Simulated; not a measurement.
Input of the run:

```
crystal:
  lattice:
    - [4.196533165, 0.0, 0.0]
    - [-2.0982665824, 3.6343043285, 0.0]
    - [0.0, 0.0, 10.3727773332]
  atoms:
    - { symbol: Cm, position: [0.0, 0.0, 0.0], spin: 7.0 }
    - { symbol: Cm, position: [0.0, 0.0, 0.5], spin: 7.0 }
    - { symbol: I, position: [0.3333333333, 0.6666666667, 0.25] }
    - { symbol: I, position: [0.6666666667, 0.3333333333, 0.75] }
basis:
  ecutwfc: 420
  ecutrho_ratio: 4
kpoints:
  mp_grid: { grid: [4, 4, 2] }
hamiltonian:
  xc: pbe
  hubbard: { sites: [{ species: Cm, l: f, u_eff: 4.0 }] }
scf:
  occupations: { method: gaussian, width: 0.05 }
output:
  forces: true
  stress: true
  eigenvalues: true
  populations: true
  hubbard: { sites: [{ species: Cm, l: f }] }
magnetization:
  spin_polarized: true
```

Command:
```bash
dft run input.yaml --threads 2 --pin off --max-ram 3072MiB --backend cpu --events-out ev --progress --plain --runs-dir out
```

How will the Cm f shell be filled?

Counting eigenvalues over 0.6 as filled, Cm has 7 filled f states (f⁷), 7 up and 0 down; the eigenvalues sum to 7.0.

The run may have settled in a state above the lowest, so this need not be the ground state. The structure was built from a prototype or by substitution, so it need not be a known phase. The k mesh is coarse for this system. Spin-orbit coupling is left out, which matters for Cm.

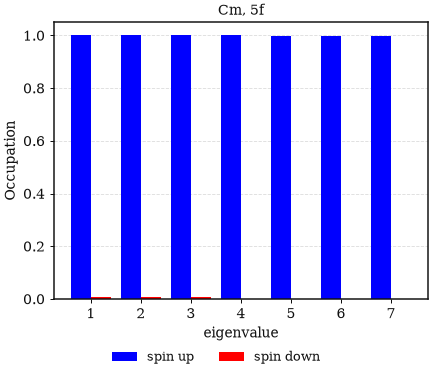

Eigenvalues of the local occupation matrix of the f shell (Löwdin-orthogonalised atomic projectors).

Cost: the PBE+U single point behind this (4 atoms in its input) needed 20 s of wall time on 2 threads (processor not recorded). The program was a development build.
